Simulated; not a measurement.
# Calculations on AlH3

**1. Relaxation**

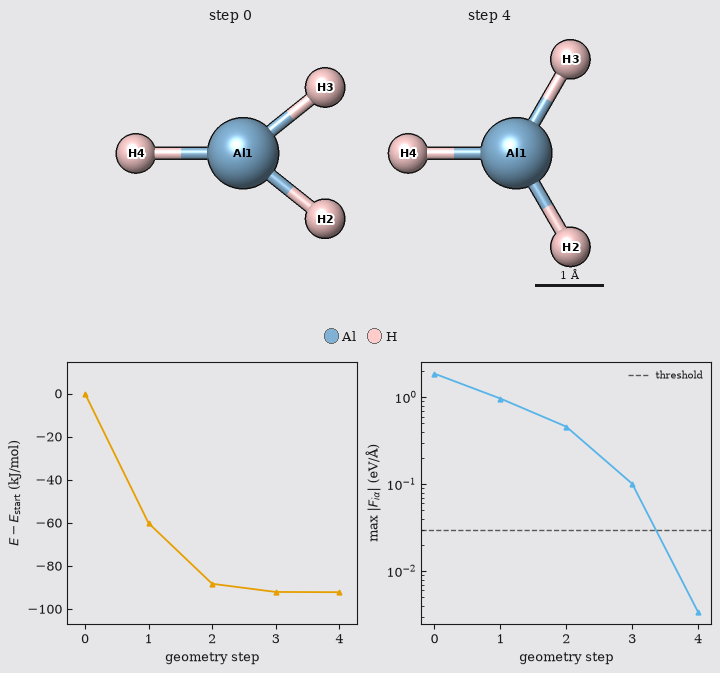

First and last geometry of a relaxation of AlH₃, with the history of the run. A ball-and-stick model, seen face on.

The run was meant to prepare an end point of a later path (reaction) calculation, from a guessed geometry; whether the relaxed structure still is that end point isn't judged here.

Computed with an electronic-structure code, RKS PBE0-D4/cc-pVDZ.

The input:
```yaml
crystal:
  periodic: [false, false, false]
  atoms:
    - { symbol: Al, position_ang: [0.210736, -8.2e-05, 0.121735] }
    - { symbol: H, position_ang: [0.775233, 1.1e-05, 1.564031] }
    - { symbol: H, position_ang: [1.742029, 1.3e-05, -0.110701] }
    - { symbol: H, position_ang: [-1.158798, 5.7e-05, -0.668966] }
basis:
  gaussian: { orbitals: cc-pVDZ }
hamiltonian:
  xc: pbe0
  dispersion: d4
relax:
  f_tol: 0.03
  max_steps: 50
```

Command:
```bash
dft run input.yaml --threads 1 --pin off --max-ram 2048MiB --backend cpu --events-out ev --progress --plain --runs-dir out
```

Did the run converge, and what did it change?

It converged. The largest moves after the best rigid fit, 0.46 Å, are those of H2 and H3. Largest moves by element: H 0.46 Å, Al 0.21 Å. Some distances before and after: Al1–H2 1.549 → 1.595 Å, Al1–H4 1.581 → 1.596 Å. Bond angles that change, for instance: H2–Al1–H3 77.3° → 120.0°, H2–Al1–H4 141.4° → 120.0°. The energy falls by 92.2 kJ/mol in 4 geometry steps. The largest force component goes from 1.9 to 0.0034 eV/Å. The run took 1.6 s on 1 thread of Intel(R) Xeon(R) 6975P-C (Granite Rapids), with other jobs on the host, peak memory 0.1 GiB.

```csv
step,"E − E(0), kJ/mol","largest force component, eV/Å"
0,0.00,1.8662
1,-60.17,0.9658
2,-88.30,0.4588
3,-92.09,0.1012
4,-92.20,0.0034
```

**2. Relaxation**

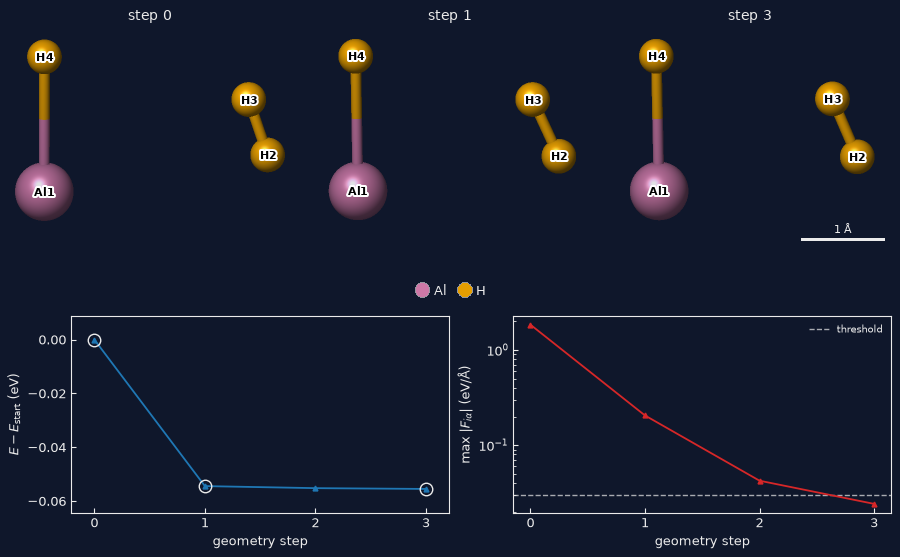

Frames of a relaxation of AlH3, marked on the history of the run. The picture is a ball-and-stick view, seen at a tilt.

The run was meant to prepare an end point of a later path (reaction) calculation, from a guessed geometry; whether the relaxed structure still is that end point isn't judged here.

Theory: RKS PBE0-D4/cc-pVDZ.

Input file:
```yaml
crystal:
  periodic: [false, false, false]
  atoms:
    - { symbol: Al, position_ang: [-1.126969, 0.001704, 0.554316] }
    - { symbol: H, position_ang: [1.5886, 0.005162, 1.042627] }
    - { symbol: H, position_ang: [1.622038, -0.007141, 0.322641] }
    - { symbol: H, position_ang: [-0.514469, 0.000274, -1.013484] }
basis:
  gaussian: { orbitals: cc-pVDZ }
hamiltonian:
  xc: pbe0
  dispersion: d4
relax:
  f_tol: 0.03
  max_steps: 50
output:
  orbitals: {}
```

Launched with:
```bash
dft run input.yaml --threads 1 --pin off --max-ram 2048MiB --backend cpu --events-out ev --progress --plain --runs-dir out
```

### Describe the path.

The atom that moves furthest after the best rigid fit is H3 (0.20 Å). By element the largest moves are H 0.20 Å, Al 0.18 Å. Near-neighbour distances that change, for instance: H2–H3 0.721 → 0.776 Å. Over 3 geometry steps the energy falls by 0.055 eV. The largest force component goes from 1.8 to 0.024 eV/Å. From step 0 to 1: H3 moves most (0.19 Å), energy −0.054 eV. From step 1 to 3: H2 moves most (0.02 Å), energy −0.001 eV.

```csv
step,"E − E(0), eV","largest force component, eV/Å"
0,0.0000,1.8401
1,-0.0544,0.2052
2,-0.0552,0.0424
3,-0.0555,0.0242
```

Limits of the set-up: the start holds two separate molecules, 2.5 Å apart at their closest, whose relative position is a soft coordinate.

**3. Path**

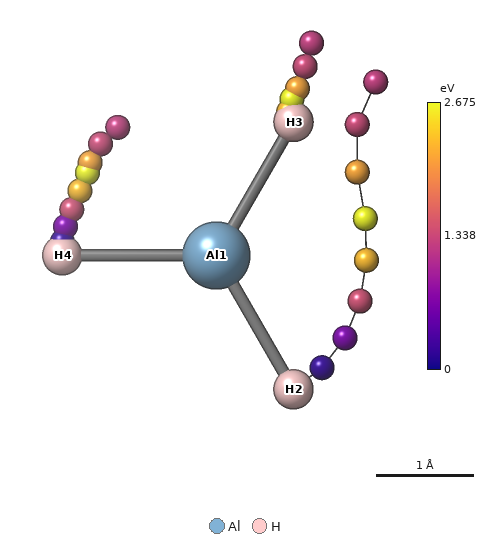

A nudged-elastic-band calculation for AlH3. Images are numbered from 0 (start) to 8 (end). The start is drawn whole; smaller spheres mark the moving atoms (H) in the later images, joined by lines and coloured by the energy of the image relative to the start. The picture is a ball-and-stick view, seen face on.

Level of theory: RKS PBE0-D4/cc-pVDZ. Set-up: 7 movable images; climbing image; force threshold 0.05 eV/Å; iteration limit 60; starting path through a guess of the saddle point.

Describe the path and its energy.

Answer. Breaking: Al1–H2 (1.60 → 1.59 at the top → 2.45 Å), Al1–H3 (1.60 → 1.80 at the top → 2.42 Å). Forming: H2–H3 (2.76 → 1.45 at the top → 0.78 Å). Forward barrier 2.68 eV, backward barrier 1.42 eV, with image 5 at the top; the reaction energy is +1.26 eV. The band converged in 9 iterations, with a climbing image at the top. At the top, the vibrational analysis gives one imaginary mode (1216i cm⁻¹), as a transition state must have.

Cost: 18 s on 1 thread of Intel(R) Xeon(R) 6975P-C (Granite Rapids) (shared host), peak memory 0.095 GiB.
